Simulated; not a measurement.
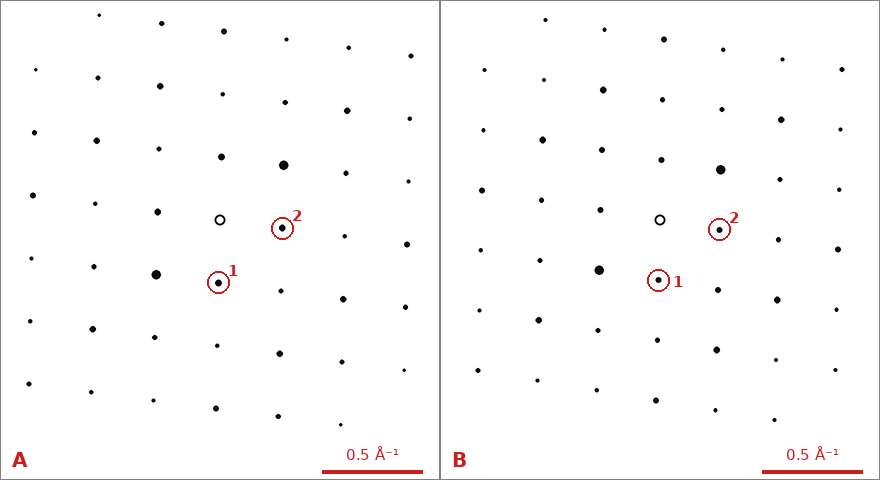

Kinematic electron diffraction patterns (120 kV, B = 0.5 Å², same scale) along [001] of the run's own cell, for the start and the end of one relaxation of LuSi2 with the program, DFT PBE, scalar-relativistic, plane waves, PAW. k mesh 14×14×14. The start is a generated model structure, and the relaxation ends in the nearest stationary point of its symmetry, not necessarily the ground state. Spot 1 is -1 0 0 and spot 2 is 0 -1 0 in both.

Start structure:

```yaml
crystal:
  lattice:
    - [-1.79212, 1.79212, 4.38630]
    - [1.79212, -1.79212, 4.38630]
    - [1.79212, 1.79212, -4.38630]
  atoms:
    - { symbol: Lu, position: [0.00000, 0.00000, 0.00000] }
    - { symbol: Si, position: [0.33530, 0.33530, 0.00000] }
    - { symbol: Si, position: [0.66470, 0.66470, 0.00000] }
```

Question: Which pattern belongs to the start structure, and which to the relaxed one?

Answer: B is the start: its cell gives d(1) = 3.318 Å, d(2) = 3.318 Å and an angle of 81.8°. A is the relaxed structure, with d(1) = 3.173 Å (-4.4 %), d(2) = 3.173 Å (-4.4 %) and 83.8°.

Question: Name reflections whose intensity changes strongly on relaxation.

Answer: 1 1 0 goes from 10 to 4.2 % of the strongest spot; 1 0 0 goes from 15 to 27 % of the strongest spot.

Question: What did the relaxation do to the structure and the energy?

Answer: The volume changed by -3.3 % to 18.17 Å³ an atom; with the mean shift removed, the atoms moved by up to 0.34 Å relative to the cell (Si most); the space group stayed I4/mmm (No. 139); the free energy fell by 230 meV an atom. Relaxed cell: a = 5.383 Å, b = 5.383 Å, c = 5.383 Å, α = 143.63°, β = 143.63°, γ = 52.38°.

Timing: the PBE cell relaxation behind this (3 atoms in its input) took 2.8 min on 2 threads of Arm Neoverse V1, with a peak memory of 0.55 GiB. Command: `dft run input.yaml --threads 2 --pin off --max-ram 2662MiB --backend cpu --events-out ev --progress --plain --runs-dir out`. The host was shared, so the time is rough. The program was a development build.
